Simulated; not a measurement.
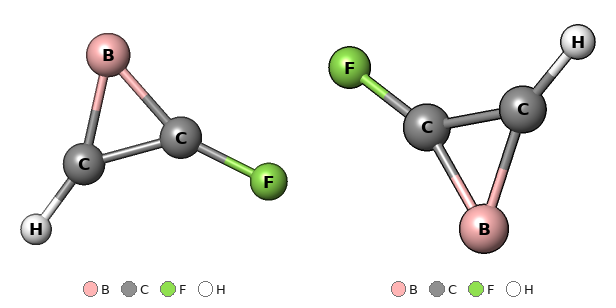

The same structure drawn twice, from different directions.

The species is neutral and a spin doublet. Computed geometry: PBE0-D4/def2-TZVP optimisation. No frequency run is at hand to confirm it as a minimum.

Question: Give the formula.

Answer: C2HBF, 5 atoms: 2 carbon, 1 hydrogen, 1 boron and 1 fluorine.

Question: How many atoms are distinct by symmetry?

Answer: 5: 1 B, 1 C, 1 C, 1 F, 1 H.

Question: Count the bonded pairs by element.

Answer: 2 C–B, 1 C–C, 1 C–H, 1 C–F. Sticks follow a distance rule.

Question: Which point group does it belong to?

Answer: Cs.

The PBE0-D4/def2-TZVP run behind this (5 atoms in its input) needed 14 s (wall time) on 2 threads of Intel Xeon Platinum 8259CL. The host was shared with other jobs. The program was a development build.
